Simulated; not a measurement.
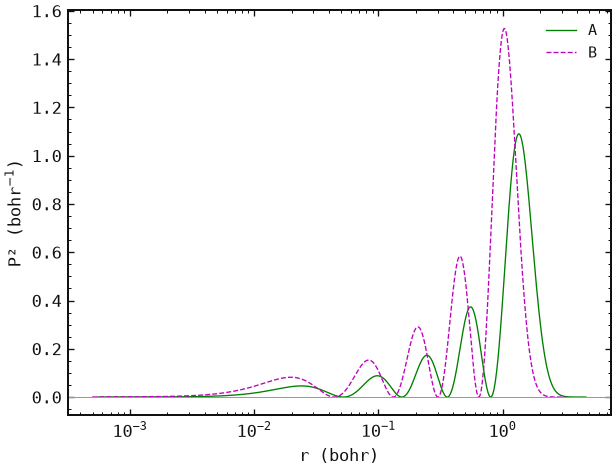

Two nuclei with the same 81 electrons, [Xe] 4f14 5d10 6s2 6p1 (6p1/2: 1), were computed: Md²⁰⁺; U¹¹⁺. Theory: Dirac Kohn-Sham, PBE, spin-unpolarised, spherical densities, finite nucleus (computed with the in-house radial solver).

The plot shows P² of the 6p1/2 orbital in both runs (large components where relativistic).

> Which curve belongs to which run?

A is U¹¹⁺ (⟨r⟩ = 1.41 bohr, eigenvalue −167.2 eV); B is Md²⁰⁺ (⟨r⟩ = 1.04 bohr, eigenvalue −400.9 eV). The larger nuclear charge pulls the orbital in.

Time and hardware: two timed runs behind this needed 0.17 s of wall time each, on one thread (processor not recorded).
